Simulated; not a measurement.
HgSbS: single-point calculation

HgSbS (6 atoms in the cell), computed with DFT, PBE, dispersion d4, plane waves, PAW, no spin polarisation.

The structure was made by a generator, so it may or may not be a known phase. Figures and captions count atoms from 1; the log counts them from 0 in places.

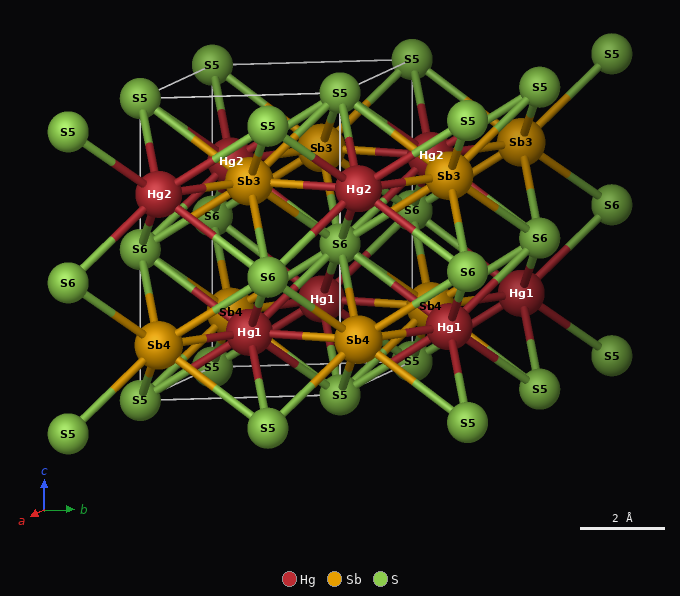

*The structure (ball-and-stick view of the cell of the calculation, repeated 2 × 2 × 1, seen slightly off an axis; atoms are numbered from 1 in the order of the input).*

Near neighbours in the crystal (not all of them lie inside the picture): Hg has 6 S at 3.35 Å and 3 Sb at 2.80 Å; Sb has 3 Hg at 2.80 Å and 6 S at 3.35 Å; S has 6 Hg at 3.35 Å and 6 Sb at 3.35 Å.

### Summary

| quantity | value |
| --- | --- |
| outcome | converged |
| space group (tolerance 0.01 Å) | P6₃/mmc (194) |
| electrons treated | 82 |
| free energy | −42399.7903 eV |
| Fermi energy | 9.919 eV |
| gap on the k-point mesh | none (metallic) |
| pressure | −2.55 GPa |
| largest force (length of the vector) | under 0.001 eV/Å |
| hardware | 1 thread of Arm Neoverse V2, 24 GiB of memory available, shared host |
| wall time | 23 s |
| peak memory | 0.65 GiB |

### Notes

Settings chosen away from the usual ones: hamiltonian.dispersion set to d4. Spin–orbit coupling is left out, which matters for Hg.

### The input
```yaml
crystal:
  lattice:
    - [4.8470385081, 2.9e-09, 0.0]
    - [-2.4235192566, 4.1976584797, 0.0]
    - [0.0, 0.0, 7.3521803065]
  atoms:
    - { symbol: Hg, position: [0.3333333333, 0.6666666667, 0.25] }
    - { symbol: Hg, position: [0.6666666667, 0.3333333333, 0.75] }
    - { symbol: Sb, position: [0.3333333333, 0.6666666667, 0.75] }
    - { symbol: Sb, position: [0.6666666667, 0.3333333333, 0.25] }
    - { symbol: S, position: [0.0, 0.0, 0.0] }
    - { symbol: S, position: [0.0, 0.0, 0.5] }
basis:
  ecutwfc: 420
kpoints:
  mp_grid: { grid: [12, 12, 6] }
hamiltonian:
  xc: pbe
  dispersion: d4
scf:
  occupations: { method: gaussian, width: 0.1 }
output:
  forces: true
  eigenvalues: true
  stress: true
```

Command:
```bash
dft run input.yaml --threads 1 --pin off --max-ram 2560MiB --backend cpu --events-out ev --progress --plain --runs-dir out
```

### Log
```
Engine: dft, aarch64-unknown-linux-gnu
Pseudopotentials: kind: paw
Pseudopotential: Hg, paw, valence charge 20, recommended cutoff 420 eV (normal), Hg.paw
Pseudopotential: Sb, paw, valence charge 15, recommended cutoff 420 eV (normal), Sb.paw
Pseudopotential: S, paw, valence charge 6, recommended cutoff 420 eV (normal), S.paw
Functional definition: PBE
  parameter kappa = 0.804
  parameter beta = 0.06672455060314922
  exchange = pbe_x(kappa = kappa, mu = beta*pi^2/3)
  correlation = pbe_c(beta = beta)
Crystal: 6 atoms, lattice volume = 149.589 Å³
Basis set: ecut = 420 eV, 2923 PW (Γ), exchange–correlation on 72×72×100 points (8 copies of the dense FFT grid, shifted against one another)
Bands: 50, of which v1, the nominal top of the filled ones, is band 41 counted from 1 (40 counted from 0)
Symmetry: 24 space group operations
Space group: P63/mmc (ITA 194), of the structure as read, at distance tolerance 5.3e-5 Å
k-points: 76 of 864
Non-local potential: Hg, projectors of the file, l = 0: 3, l = 1: 2, l = 2: 2, l = 3: 1
Non-local potential: Sb, projectors of the file, l = 0: 2, l = 1: 2, l = 2: 2, l = 3: 2
Non-local potential: S, projectors of the file, l = 0: 2, l = 1: 2, l = 2: 2
PAW form: soft (Blöchl's): semilocal exchange-correlation on the pseudo side does not see the compensation charge
PAW one-centre angular grid: Hg, 590 points (default); XC on 64 Gauss nodes
PAW one-centre angular grid: Sb, 590 points (default); XC on 64 Gauss nodes
PAW one-centre angular grid: S, 110 points (default); XC on 64 Gauss nodes
Initial density: superposition of atomic densities (neutral atoms: chi_scale 0, normalization atom), corrected by the library's trained network
Initial wavefunctions: pseudopotential atomic-orbital guess
Functional: x = pbe(κ = 0.804, μ = 0.2195149727645171), c = pbe(β = 0.06672455060314922)
SCF iter   1: F=—  HF=-42399.789910 eV  |F-HF|=—  |Δ(HF+E_count)|=         —  Δρ=1.99e-3  dr2=8.30e-3  ethr=1.77e-3  ⟨swp⟩=8.7  Hψ=15896  notcnv=0  defer=21
preconditioner: auto → Kerker (q_TF=auto, 2.468 Å⁻¹)  [metal: Δε(μ)=0.010 eV  Ē_g=9.140 eV  σ=0.100 eV  W_gap=0.05  n_scr=34 (ndim 8)  ℏωp=20.6 eV  f_vac=0.000  D(μ)=4.67/eV (n_scr^D=34)]
SCF iter   2: F=—  HF=-42399.790812 eV  |F-HF|=—  |Δ(HF+E_count)|=   9.02e-4  Δρ=1.27e-3  dr2=4.22e-3  ethr=1.01e-5  ⟨swp⟩=2.0  Hψ=6106  notcnv=0  defer=22
SCF iter   3: F=—  HF=-42399.790240 eV  |F-HF|=—  |Δ(HF+E_count)|=   5.72e-4  Δρ=2.48e-4  dr2=1.25e-4  ethr=5.14e-6  ⟨swp⟩=2.6  Hψ=5704  notcnv=0  defer=22
SCF iter   4: F=—  HF=-42399.790215 eV  |F-HF|=—  |Δ(HF+E_count)|=   2.55e-5  Δρ=1.14e-4  dr2=2.86e-5  ethr=1.52e-7  ⟨swp⟩=2.1  Hψ=5609  notcnv=0  defer=22
SCF iter   5: F=—  HF=-42399.790285 eV  |F-HF|=—  |Δ(HF+E_count)|=   7.08e-5  Δρ=3.49e-5  dr2=3.52e-6  ethr=3.48e-8  ⟨swp⟩=2.8  Hψ=5950  notcnv=0  defer=22
SCF iter   6: F=—  HF=-42399.790285 eV  |F-HF|=—  |Δ(HF+E_count)|=   1.07e-7  Δρ=1.30e-5  dr2=4.14e-7  ethr=4.30e-9  ⟨swp⟩=2.6  Hψ=5900  notcnv=0  defer=22
SCF iter   7: F=-42399.790285 eV  HF=-42399.790285 eV  |F-HF|=5.33e-9  |Δ(HF+E_count)|=   7.46e-8  Δρ=3.16e-6  dr2=2.13e-8  ethr=1.22e-10  ⟨swp⟩=9.7  Hψ=15815  notcnv=0
SCF 1 converged in 7 iterations: F = -42399.790285 eV  dr2 = 2.13e-8
  greatest PAW one-centre occupation: 1.000 electrons in one spin orbital (limit 2), on the Hg atom at site 1 (counted from 0), in its partial waves of l = 0
SCF converged after 7 iterations
Free energy (F): -42399.790285 eV
Harris-Foulkes:  -42399.790285 eV  (|F-HF|=5.33e-9)
Internal energy: -42399.766822 eV  (E = F + TS)
E sigma→0 (E₀):  -42399.778554 eV
Entropy (-TS):   -0.023463 eV (-3.910 meV/atom)
Fermi energy:    9.919159 eV
--- Per-component energies (eV) ---
  E_band       = -1257.374808
  E_kinetic    = 1827.409255
  E_local      = -9693.186833  (includes V_loc(G=0)·N_el)
  E_nonlocal   = 924.400412
  E_hartree    = 4225.146390
  E_xc         = -908.632203
  E_vxc        = -887.442347  (∫ρ·V_xc dr)
  E_paw        = -30237.993128  (= ΣΔE_a)
  E_vpaw       = -1878.853313  (= ΣTr[D̂ρ^β])
  E_aug_tail   = 0.001861  (compensation charges beyond the density's cutoff)
  E_ewald      = -8534.359678
  E_disp       = -2.552899  (pairwise vdW)
  E_smearing   = -0.023463  (= −TS)
  E_closure    = -0.000000  (closes the sum)
  Σ components = -42399.790285   (vs F -42399.790285, Δ=0.00e0)
--- Forces (eV/Å), atoms counted from 1 ---
  atom   1  Hg    -0.00000000     0.00000000     0.00000000
  atom   2  Hg     0.00000000    -0.00000000     0.00000000
  atom   3  Sb    -0.00000000     0.00000000     0.00000000
  atom   4  Sb     0.00000000    -0.00000000     0.00000000
  atom   5  S      0.00000000     0.00000000     0.00000000
  atom   6  S      0.00000000     0.00000000     0.00000000
  max |Σ_I F_I| component: 4.63e-17 eV/Å
--- Stress (GPa, compression-positive) ---
       -2.547005      -0.000000       0.000000
       -0.000000      -2.547005       0.000000
        0.000000       0.000000      -2.557025
  P = ⅓ Tr σ = -2.5503 GPa (-25.503 kbar)
--- Band table (eV; the first three rows and the last of 76) ---
  k-point 0: bands = ["-104.8933", "-104.8933", "-53.3780", "-53.3780", "-53.3780", "-53.3780", "-53.2693", "-53.2692", "-19.5419", "-19.5418", "-19.5188", "-19.5188", "-19.5175", "-19.5175", "-19.5032", "-19.5032", "-19.5031", "-19.5031", "-2.7728", "-1.6685", "-0.2242", "0.8952", "2.5898", "2.5898", "2.6492", "2.6492", "3.2248", "3.2248", "3.2801", "3.2801", "3.3657", "3.8269", "7.4010", "7.8407", "7.8407", "7.8512", "8.4653", "8.4653", "8.4992", "9.2930", "9.2930", "9.7195", "9.8730", "10.4002", "10.4002", "11.2418", "14.0395", "14.0395", "15.6070", "15.9998"]
  k-point 1: bands = ["-104.8933", "-104.8933", "-53.3780", "-53.3780", "-53.3780", "-53.3780", "-53.2693", "-53.2692", "-19.5419", "-19.5418", "-19.5187", "-19.5187", "-19.5176", "-19.5176", "-19.5032", "-19.5032", "-19.5031", "-19.5031", "-2.7227", "-1.7953", "-0.0914", "0.8510", "2.5918", "2.5918", "2.6432", "2.6432", "3.2308", "3.2308", "3.2787", "3.2787", "3.3811", "3.7828", "7.3840", "7.8745", "7.8745", "7.9939", "8.3842", "8.4126", "8.4126", "9.3534", "9.3534", "9.5640", "9.9192", "10.3055", "10.3055", "11.5197", "14.2005", "14.2005", "15.0470", "16.3240"]
  k-point 2: bands = ["-104.8933", "-104.8933", "-53.3780", "-53.3780", "-53.3780", "-53.3780", "-53.2693", "-53.2692", "-19.5419", "-19.5418", "-19.5184", "-19.5184", "-19.5178", "-19.5178", "-19.5032", "-19.5032", "-19.5031", "-19.5031", "-2.5766", "-2.0664", "0.1935", "0.7145", "2.5987", "2.5987", "2.6282", "2.6282", "3.2454", "3.2454", "3.2732", "3.2732", "3.4356", "3.6701", "7.4810", "7.9715", "7.9715", "8.0954", "8.2678", "8.2790", "8.2790", "9.0459", "9.5255", "9.5255", "10.0679", "10.0679", "10.4724", "11.6935", "14.6526", "14.6526", "14.7643", "16.0937"]
  k-point 75: bands = ["-104.8933", "-104.8933", "-53.3781", "-53.3781", "-53.3780", "-53.3780", "-53.2692", "-53.2692", "-19.5404", "-19.5404", "-19.5185", "-19.5185", "-19.5181", "-19.5181", "-19.5045", "-19.5045", "-19.5045", "-19.5045", "-1.7662", "-1.7662", "0.2268", "0.2268", "2.9499", "2.9499", "2.9554", "2.9554", "3.0230", "3.0230", "3.3239", "3.3239", "3.5957", "3.5957", "4.3273", "4.3273", "6.7237", "6.7237", "8.2032", "8.2032", "8.8773", "8.8773", "10.5619", "10.5619", "10.6736", "10.6736", "13.4406", "13.4406", "14.0103", "14.0103", "17.1167", "17.1167"]
```

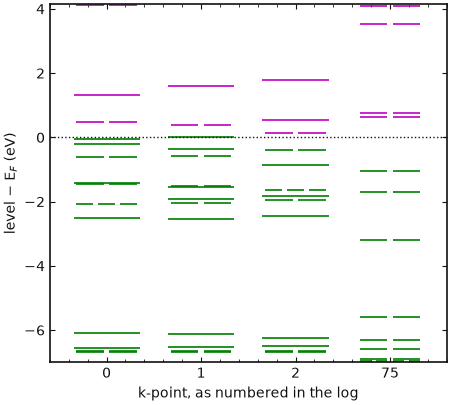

*Kohn–Sham levels near the Fermi level (dotted) at the few k-points that the log prints; levels within 0.02 eV of each other stand side by side.*

The system is metallic on the full mesh.
